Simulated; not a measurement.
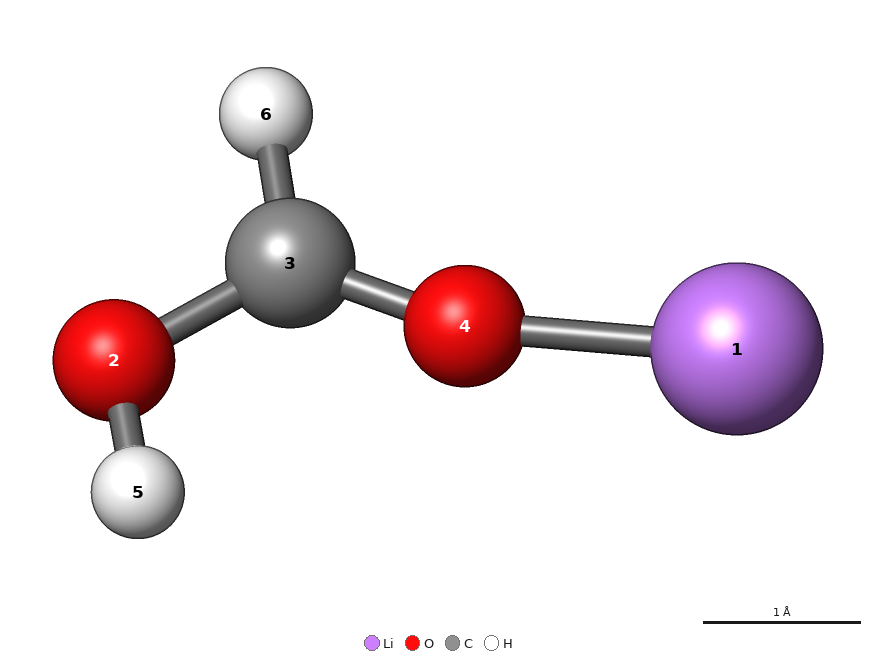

The view is orthographic, and the bar gives the scale. Charge +1, singlet. Computed geometry: PBE-D4/def2-SVP optimisation. No frequency run is at hand to confirm it as a minimum.

Reconstruct the coordinates (Å) as seen: x to the right, y up, z towards the viewer, origin at the mean of the atomic positions.

```xyz
6
CH2LiO2
Li   2.56  -0.20   0.41
O   -1.41  -0.27  -0.01
C   -0.29   0.35  -0.23
O    0.83  -0.06   0.13
H   -1.26  -1.12   0.49
H   -0.44   1.30  -0.79
```

Time and hardware: the run behind this (6 atoms in its input) needed 5.5 s of wall time on 2 threads of Arm Neoverse V2. The host was shared with other jobs. The program was a development build.
